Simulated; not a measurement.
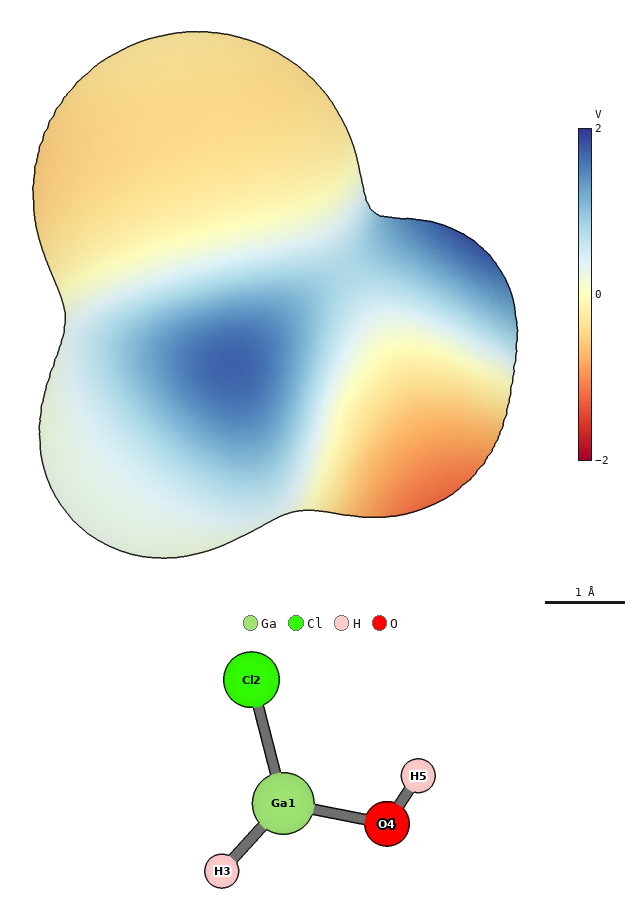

ClGaH$_{2}$O. The electrostatic potential painted on the density surface at 0.001 e/bohr³, seen across its widest extent; red is negative and blue positive. The bare structure is drawn below in the same view.

All numbers below come from RKS revPBE-D4/def2-SVP.

```xyz
5

Ga    0.0794   -0.0662   -0.0557
Cl   -0.1450   -0.0935    2.1100
H     1.4366    0.1937   -0.7740
O    -1.4260   -0.3676   -0.9951
H    -2.1952   -0.5132   -0.4116
```

Which sites attract a positive test charge, and which a negative one?

Answer. A positive charge is drawn to the negative regions and a negative charge to the positive ones. The most negative region (about −1.2 V, or −28 kcal/mol for a unit charge) lies over O4, the most positive (about +1.8 V, or +42 kcal/mol for a unit charge) over Ga1 and H5. O4 is a likely acceptor of a hydrogen bond.

Timing: the revPBE-D4/def2-SVP relaxation behind this (5 atoms in its input) took 14 s (wall time) on one thread of Arm Neoverse V1, with a peak memory of 0.12 GiB. The host was shared with other jobs. The program was a development build.
